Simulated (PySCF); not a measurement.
# C3H6ClFSi: core binding energies at several levels of theory, part 3 of 4

PySCF 2.14.0. Atoms count from 0. The steps go on from the part before.

## Step 8: Core holes by ΔSCF: SCAN, X2C

What the job is given:

```
{"job": {"kind": "xps", "basis": "pcX-1"}, "charge": 0, "multiplicity": 1}
F      2.444693     0.140997     0.759685
Si     1.215562    -0.001464    -0.290665
Cl     2.079225    -0.162898    -2.154499
C     -0.115535    -1.224279     0.173169
C     -1.073520     0.003075     0.325683
C     -0.177064     1.220900    -0.075027
H      0.046498    -1.797312     1.097710
H     -0.413974    -1.926252    -0.618851
H     -1.442072     0.099233     1.357351
H     -1.953833    -0.085902    -0.327229
H     -0.507312     1.745580    -0.982890
H     -0.039223     1.965478     0.722762
```

Level: delta-SCF UKS SCAN, pcX-1 on the ionised atom, pcseg-1 elsewhere, spin-free X2C.

Standard output:

```text
ground state, core basis on atom 0 (F), 132 functions
  cycle   1  E = -969.28093360  |g| = 7.57e-01
  cycle   2  E = -969.13090842  |g| = 1.23e+00
  cycle   3  E = -969.38935573  |g| = 1.56e-01
  cycle   4  E = -969.39434246  |g| = 4.29e-02
  cycle   5  E = -969.39465517  |g| = 1.37e-02
  cycle   6  E = -969.39470094  |g| = 5.91e-03
  cycle   7  E = -969.39470815  |g| = 1.54e-03
  cycle   8  E = -969.39470830  |g| = 3.18e-04
  E(ground) = -969.43607872 Eh
hole in F 1s of atom 0
  cycle   1  E = -943.05091353  |g| = 2.57e+00
  cycle   2  E = -942.89495998  |g| = 2.13e+00
  cycle   3  E = -943.85886948  |g| = 4.03e-01
  cycle   4  E = -943.89124230  |g| = 2.76e-01
  cycle   5  E = -943.93793953  |g| = 3.07e-02
  cycle   6  E = -943.93833083  |g| = 1.28e-02
  cycle   7  E = -943.93842279  |g| = 3.78e-03
  cycle   8  E = -943.93843003  |g| = 1.52e-03
  cycle   9  E = -943.93843217  |g| = 3.58e-04
  E(ion) = -943.98484888 Eh   <S^2> = 0.7563   hole on atom = 1.000   binding energy = 692.563 eV
ground state, core basis on atom 1 (Si), 144 functions
  cycle   1  E = -969.49574292  |g| = 1.83e-01
  cycle   2  E = -969.49573309  |g| = 4.48e-02
  cycle   3  E = -969.49551450  |g| = 5.19e-02
  cycle   4  E = -969.49591116  |g| = 1.08e-02
  cycle   5  E = -969.49592619  |g| = 9.03e-04
  cycle   6  E = -969.49592722  |g| = 1.85e-04
  E(ground) = -969.49195041 Eh
hole in Si 1s of atom 1
  cycle   1  E = -900.49934063  |g| = 4.35e+00
  cycle   2  E = -900.28799580  |g| = 2.30e+00
  cycle   3  E = -900.87268950  |g| = 1.06e+00
  cycle   4  E = -901.50629546  |g| = 3.27e-01
  cycle   5  E = -901.54289551  |g| = 1.80e-01
  cycle   6  E = -901.55463724  |g| = 5.46e-02
  cycle   7  E = -901.55569984  |g| = 1.42e-02
  cycle   8  E = -901.55582639  |g| = 5.58e-03
  cycle   9  E = -901.55584300  |g| = 1.95e-03
  cycle  10  E = -901.55584553  |g| = 4.38e-04
  E(ion) = -901.55925292 Eh   <S^2> = 0.7522   hole on atom = 1.000   binding energy = 1848.543 eV
hole in Si 2p of atom 1
  cycle   1  E = -965.16471450  |g| = 1.24e+00
  cycle   2  E = -964.81363114  |g| = 1.31e+00
  cycle   3  E = -965.39657969  |g| = 4.00e-01
  cycle   4  E = -965.48589643  |g| = 1.02e-01
  cycle   5  E = -965.48865594  |g| = 6.84e-02
  cycle   6  E = -965.49077458  |g| = 1.61e-02
  cycle   7  E = -965.49087191  |g| = 5.91e-03
  cycle   8  E = -965.49089327  |g| = 2.65e-03
  cycle   9  E = -965.49089648  |g| = 4.25e-04
  E(ion) = -965.49712797 Eh   <S^2> = 0.7524   hole on atom = 1.003   binding energy = 108.705 eV
  2p3/2 = 108.568 eV   2p1/2 = 109.197 eV
ground state, core basis on atom 2 (Cl), 144 functions
  cycle   1  E = -969.57722231  |g| = 3.14e-01
  cycle   2  E = -969.57690730  |g| = 6.53e-02
  cycle   3  E = -969.57618228  |g| = 8.95e-02
  cycle   4  E = -969.57791679  |g| = 1.11e-02
  cycle   5  E = -969.57793498  |g| = 5.34e-03
  cycle   6  E = -969.57794148  |g| = 7.20e-04
  cycle   7  E = -969.57794229  |g| = 1.72e-04
  E(ground) = -969.60008300 Eh
hole in Cl 1s of atom 2
  cycle   1  E = -864.37375722  |g| = 5.47e+00
  cycle   2  E = -864.92308741  |g| = 2.10e+00
  cycle   3  E = -865.35397637  |g| = 7.47e-01
  cycle   4  E = -865.56232087  |g| = 3.31e-01
  cycle   5  E = -865.61629025  |g| = 9.53e-02
  cycle   6  E = -865.61996306  |g| = 2.28e-02
  cycle   7  E = -865.61999451  |g| = 2.01e-02
  cycle   8  E = -865.62015788  |g| = 4.23e-03
  cycle   9  E = -865.62016393  |g| = 1.25e-03
  cycle  10  E = -865.62016410  |g| = 2.72e-04
  E(ion) = -865.65077324 Eh   <S^2> = 0.7521   hole on atom = 1.000   binding energy = 2828.605 eV
hole in Cl 2p of atom 2
  cycle   1  E = -961.50891011  |g| = 1.70e+00
  cycle   2  E = -961.55075166  |g| = 1.21e+00
  cycle   3  E = -961.91304851  |g| = 3.18e-01
  cycle   4  E = -961.96162806  |g| = 1.49e-01
  cycle   5  E = -961.97277395  |g| = 2.50e-02
  cycle   6  E = -961.97302518  |g| = 1.06e-02
  cycle   7  E = -961.97306041  |g| = 4.70e-03
  cycle   8  E = -961.97306897  |g| = 1.23e-03
  cycle   9  E = -961.97306963  |g| = 2.97e-04
  E(ion) = -962.00432130 Eh   <S^2> = 0.7517   hole on atom = 1.001   binding energy = 206.691 eV
  2p3/2 = 206.095 eV   2p1/2 = 207.737 eV
ground state, core basis on atom 3 (C), 132 functions
  cycle   1  E = -969.39602081  |g| = 3.21e-02
  cycle   2  E = -969.39578254  |g| = 4.20e-02
  cycle   3  E = -969.39622188  |g| = 4.25e-03
  cycle   4  E = -969.39622643  |g| = 3.06e-03
  cycle   5  E = -969.39622629  |g| = 5.61e-04
  cycle   6  E = -969.39622372  |g| = 1.25e-04
  E(ground) = -969.43475423 Eh
hole in C 1s of atom 3
  cycle   1  E = -958.14922649  |g| = 1.51e+00
  cycle   2  E = -957.40325830  |g| = 1.85e+00
  cycle   3  E = -958.66431951  |g| = 3.69e-01
  cycle   4  E = -958.70936325  |g| = 1.80e-01
  cycle   5  E = -958.72157385  |g| = 6.44e-02
  cycle   6  E = -958.72278140  |g| = 2.23e-02
  cycle   7  E = -958.72302619  |g| = 3.87e-03
  cycle   8  E = -958.72303833  |g| = 1.82e-03
  cycle   9  E = -958.72304259  |g| = 1.04e-03
  cycle  10  E = -958.72304222  |g| = 4.65e-04
  E(ion) = -958.76021517 Eh   <S^2> = 0.7689   hole on atom = 1.000   binding energy = 290.469 eV
ground state, core basis on atom 4 (C), 132 functions
  cycle   1  E = -969.39681664  |g| = 4.51e-02
  cycle   2  E = -969.39637216  |g| = 5.98e-02
  cycle   3  E = -969.39727060  |g| = 3.92e-03
  cycle   4  E = -969.39727224  |g| = 3.34e-03
  cycle   5  E = -969.39727632  |g| = 6.97e-04
  cycle   6  E = -969.39727666  |g| = 1.84e-04
  E(ground) = -969.43526923 Eh
hole in C 1s of atom 4
  cycle   1  E = -958.12839877  |g| = 1.51e+00
  cycle   2  E = -957.31945148  |g| = 1.90e+00
  cycle   3  E = -958.64374442  |g| = 3.60e-01
  cycle   4  E = -958.69343293  |g| = 1.07e-01
  cycle   5  E = -958.69636303  |g| = 7.09e-02
  cycle   6  E = -958.69810212  |g| = 1.19e-02
  cycle   7  E = -958.69816373  |g| = 5.11e-03
  cycle   8  E = -958.69818223  |g| = 2.03e-03
  cycle   9  E = -958.69818642  |g| = 9.83e-04
  cycle  10  E = -958.69818657  |g| = 5.04e-04
  cycle  11  E = -958.69818817  |g| = 9.31e-05
  E(ion) = -958.73495775 Eh   <S^2> = 0.7707   hole on atom = 1.000   binding energy = 291.170 eV
```

Run time: 38 s. Hardware: 1 thread of Arm Neoverse V1, shared host; peak memory 0.49 GiB.

Binding energies by hole, beside the orbital energy of the ground state; the difference holds orbital relaxation and, for a density functional, its self-interaction error:

| hole | stands for | environment | ΔSCF (eV; 2p as the shell's mean) | −ε (eV) | ⟨S²⟩ |
| --- | --- | --- | --- | --- | --- |
| F1s on F0 | F0 | fluorine bonded to Si | 692.56 | 666.3 | 0.756 |
| Si1s on Si1 | Si1 | silicon bonded to 2 C, Cl, F, in a 4-membered ring | 1848.54 | 1795.3 | 0.752 |
| Si2p on Si1 | Si1 | silicon bonded to 2 C, Cl, F, in a 4-membered ring | 108.78 | 98.0 | 0.752 |
| Cl1s on Cl2 | Cl2 | chlorine bonded to Si | 2828.60 | 2763.8 | 0.752 |
| Cl2p on Cl2 | Cl2 | chlorine bonded to Si | 206.64 | 193.6 | 0.752 |
| C1s on C3 | C3, C5 | sp3 CH2 bonded to Si | 290.47 | 273.7 | 0.769 |
| C1s on C4 | C4 | sp3 CH2 in a ring | 291.17 | 274.3 | 0.771 |

Each hole run stands for the others of its class of like atoms.

With the spin-orbit splitting: Si1 2p3/2 108.57, 2p1/2 109.20 eV; Cl2 2p3/2 206.09, 2p1/2 207.74 eV. The table gives each 2p level as the mean over the whole 2p shell (two parts 2p3/2, one part 2p1/2), which differs a little from the single hole in the log.

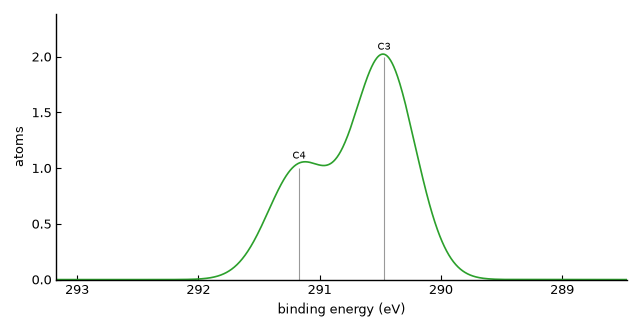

The C1s photoelectron lines, weighted by the number of atoms. Lines are broadened to a width of 0.60 eV (Gaussian).

## Step 9: X-ray photoelectron lines: SCAN, X2C

Same as in step 8 but for these lines:

```diff
@@ -1,2 +1,2 @@
-{"job": {"kind": "xps", "basis": "pcX-1"}, "charge": 0, "multiplicity": 1}
+{"job": {"kind": "xps", "basis": "def2-TZVP"}, "charge": 0, "multiplicity": 1}
 F      2.444693     0.140997     0.759685
```

Level: delta-SCF UKS SCAN, def2-TZVP on the ionised atom, pcseg-1 elsewhere, spin-free X2C.

Standard output:

```text
ground state, core basis on atom 0 (F), 139 functions
  cycle   1  E = -969.33860410  |g| = 7.61e-01
  cycle   2  E = -969.16710559  |g| = 1.28e+00
  cycle   3  E = -969.44899101  |g| = 1.75e-01
  cycle   4  E = -969.45529783  |g| = 4.11e-02
  cycle   5  E = -969.45563356  |g| = 1.46e-02
  cycle   6  E = -969.45568865  |g| = 4.44e-03
  cycle   7  E = -969.45569116  |g| = 1.35e-03
  cycle   8  E = -969.45569784  |g| = 3.29e-04
  E(ground) = -969.49656688 Eh
hole in F 1s of atom 0
  cycle   1  E = -943.10473129  |g| = 2.46e+00
  cycle   2  E = -942.99142645  |g| = 1.89e+00
  cycle   3  E = -943.88390500  |g| = 4.41e-01
  cycle   4  E = -943.93762380  |g| = 2.61e-01
  cycle   5  E = -943.97879035  |g| = 3.74e-02
  cycle   6  E = -943.97936343  |g| = 1.31e-02
  cycle   7  E = -943.97945963  |g| = 3.80e-03
  cycle   8  E = -943.97946769  |g| = 1.65e-03
  cycle   9  E = -943.97947058  |g| = 3.94e-04
  E(ion) = -944.02624950 Eh   <S^2> = 0.7561   hole on atom = 1.000   binding energy = 693.083 eV
ground state, core basis on atom 1 (Si), 141 functions
  cycle   1  E = -969.45505316  |g| = 1.48e-01
  cycle   2  E = -969.44706568  |g| = 2.63e-01
  cycle   3  E = -969.45864043  |g| = 1.45e-02
  cycle   4  E = -969.45867482  |g| = 4.16e-03
  cycle   5  E = -969.45868021  |g| = 1.01e-03
  cycle   6  E = -969.45868375  |g| = 2.68e-04
  E(ground) = -969.45572482 Eh
hole in Si 1s of atom 1
  cycle   1  E = -900.44823317  |g| = 2.96e+00
  cycle   2  E = -900.08781321  |g| = 2.00e+00
  cycle   3  E = -900.79416198  |g| = 9.69e-01
  cycle   4  E = -901.36240718  |g| = 2.24e-01
  cycle   5  E = -901.37299611  |g| = 1.66e-01
  cycle   6  E = -901.38398413  |g| = 3.21e-02
  cycle   7  E = -901.38436102  |g| = 9.85e-03
  cycle   8  E = -901.38442002  |g| = 4.07e-03
  cycle   9  E = -901.38442680  |g| = 1.27e-03
  cycle  10  E = -901.38442774  |g| = 4.12e-04
  E(ion) = -901.38853579 Eh   <S^2> = 0.7520   hole on atom = 1.000   binding energy = 1852.203 eV
hole in Si 2p of atom 1
  cycle   1  E = -965.13306557  |g| = 1.20e+00
  cycle   2  E = -964.69863946  |g| = 1.33e+00
  cycle   3  E = -965.34143201  |g| = 4.43e-01
  cycle   4  E = -965.45051899  |g| = 1.04e-01
  cycle   5  E = -965.45329183  |g| = 7.00e-02
  cycle   6  E = -965.45548010  |g| = 1.78e-02
  cycle   7  E = -965.45561422  |g| = 4.91e-03
  cycle   8  E = -965.45562675  |g| = 2.40e-03
  cycle   9  E = -965.45563204  |g| = 4.91e-04
  E(ion) = -965.46390862 Eh   <S^2> = 0.7522   hole on atom = 1.003   binding energy = 108.623 eV
  2p3/2 = 108.484 eV   2p1/2 = 109.102 eV
ground state, core basis on atom 2 (Cl), 141 functions
  cycle   1  E = -969.42615255  |g| = 4.76e-02
  cycle   2  E = -969.42586715  |g| = 4.99e-02
  cycle   3  E = -969.42656395  |g| = 1.07e-02
  cycle   4  E = -969.42658794  |g| = 2.37e-03
  cycle   5  E = -969.42659124  |g| = 4.30e-04
  E(ground) = -969.44790334 Eh
hole in Cl 1s of atom 2
  cycle   1  E = -864.21390236  |g| = 3.72e+00
  cycle   2  E = -864.50549230  |g| = 1.74e+00
  cycle   3  E = -865.02557565  |g| = 7.03e-01
  cycle   4  E = -865.28473194  |g| = 2.36e-01
  cycle   5  E = -865.31036187  |g| = 8.13e-02
  cycle   6  E = -865.31333758  |g| = 1.48e-02
  cycle   7  E = -865.31336604  |g| = 1.19e-02
  cycle   8  E = -865.31341824  |g| = 2.46e-03
  cycle   9  E = -865.31342116  |g| = 6.57e-04
  cycle  10  E = -865.31342177  |g| = 2.03e-04
  E(ion) = -865.34629147 Eh   <S^2> = 0.7519   hole on atom = 1.000   binding energy = 2832.749 eV
hole in Cl 2p of atom 2
  cycle   1  E = -961.34935127  |g| = 1.62e+00
  cycle   2  E = -961.24468898  |g| = 1.21e+00
  cycle   3  E = -961.70480661  |g| = 4.00e-01
  cycle   4  E = -961.79306567  |g| = 1.51e-01
  cycle   5  E = -961.80414212  |g| = 3.35e-02
  cycle   6  E = -961.80469526  |g| = 8.84e-03
  cycle   7  E = -961.80472153  |g| = 4.48e-03
  cycle   8  E = -961.80472813  |g| = 1.76e-03
  cycle   9  E = -961.80472953  |g| = 4.28e-04
  E(ion) = -961.83561837 Eh   <S^2> = 0.7515   hole on atom = 1.001   binding energy = 207.141 eV
  2p3/2 = 206.562 eV   2p1/2 = 208.183 eV
ground state, core basis on atom 3 (C), 139 functions
  cycle   1  E = -969.41691938  |g| = 3.15e-02
  cycle   2  E = -969.41697936  |g| = 2.82e-02
  cycle   3  E = -969.41719088  |g| = 6.54e-03
  cycle   4  E = -969.41720271  |g| = 1.39e-03
  cycle   5  E = -969.41720216  |g| = 6.13e-04
  cycle   6  E = -969.41720455  |g| = 1.77e-04
  E(ground) = -969.45605093 Eh
hole in C 1s of atom 3
  cycle   1  E = -958.16883757  |g| = 1.47e+00
  cycle   2  E = -957.45370106  |g| = 1.71e+00
  cycle   3  E = -958.64922061  |g| = 4.14e-01
  cycle   4  E = -958.71546943  |g| = 1.81e-01
  cycle   5  E = -958.72773314  |g| = 6.02e-02
  cycle   6  E = -958.72878678  |g| = 2.30e-02
  cycle   7  E = -958.72904833  |g| = 3.98e-03
  cycle   8  E = -958.72906277  |g| = 1.95e-03
  cycle   9  E = -958.72906588  |g| = 1.12e-03
  cycle  10  E = -958.72906749  |g| = 4.87e-04
  E(ion) = -958.76618697 Eh   <S^2> = 0.7680   hole on atom = 1.000   binding energy = 290.886 eV
ground state, core basis on atom 4 (C), 139 functions
  cycle   1  E = -969.41687925  |g| = 1.97e-02
  cycle   2  E = -969.41681683  |g| = 2.42e-02
  cycle   3  E = -969.41696972  |g| = 3.21e-03
  cycle   4  E = -969.41697320  |g| = 1.88e-03
  cycle   5  E = -969.41697218  |g| = 5.60e-04
  cycle   6  E = -969.41697159  |g| = 9.25e-05
  E(ground) = -969.45549603 Eh
hole in C 1s of atom 4
  cycle   1  E = -958.14628297  |g| = 1.47e+00
  cycle   2  E = -957.35024731  |g| = 1.78e+00
  cycle   3  E = -958.62758575  |g| = 4.06e-01
  cycle   4  E = -958.69796511  |g| = 1.04e-01
  cycle   5  E = -958.70080434  |g| = 6.91e-02
  cycle   6  E = -958.70247272  |g| = 1.24e-02
  cycle   7  E = -958.70254163  |g| = 5.17e-03
  cycle   8  E = -958.70255857  |g| = 2.29e-03
  cycle   9  E = -958.70256521  |g| = 9.81e-04
  cycle  10  E = -958.70256488  |g| = 5.46e-04
  cycle  11  E = -958.70256538  |g| = 1.30e-04
  E(ion) = -958.73948433 Eh   <S^2> = 0.7699   hole on atom = 1.000   binding energy = 291.598 eV
```

Run time: 43 s. Hardware: 1 thread of Arm Neoverse V1, shared host; peak memory 0.46 GiB.

Binding energies by hole, beside the orbital energy of the ground state; the difference holds orbital relaxation and, for a density functional, its self-interaction error:

| hole | stands for | environment | ΔSCF (eV; 2p as the shell's mean) | −ε (eV) | ⟨S²⟩ |
| --- | --- | --- | --- | --- | --- |
| F1s on F0 | F0 | fluorine bonded to Si | 693.08 | 666.7 | 0.756 |
| Si1s on Si1 | Si1 | silicon bonded to 2 C, Cl, F, in a 4-membered ring | 1852.20 | 1796.1 | 0.752 |
| Si2p on Si1 | Si1 | silicon bonded to 2 C, Cl, F, in a 4-membered ring | 108.69 | 97.8 | 0.752 |
| Cl1s on Cl2 | Cl2 | chlorine bonded to Si | 2832.75 | 2764.5 | 0.752 |
| Cl2p on Cl2 | Cl2 | chlorine bonded to Si | 207.10 | 193.8 | 0.751 |
| C1s on C3 | C3, C5 | sp3 CH2 bonded to Si | 290.89 | 273.7 | 0.768 |
| C1s on C4 | C4 | sp3 CH2 in a ring | 291.60 | 274.3 | 0.770 |

Each hole run stands for the others of its class of like atoms.

With the spin-orbit splitting: Si1 2p3/2 108.48, 2p1/2 109.10 eV; Cl2 2p3/2 206.56, 2p1/2 208.18 eV. The table gives each 2p level as the mean over the whole 2p shell (two parts 2p3/2, one part 2p1/2), which differs a little from the single hole in the log.

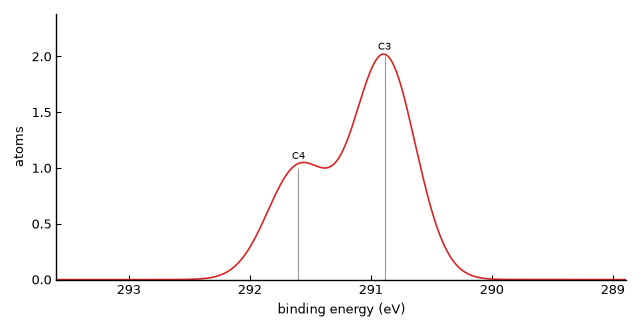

The C1s photoelectron lines, weighted by the number of atoms. Lines are broadened to a width of 0.60 eV (Gaussian).

[end of part 3 of 4]
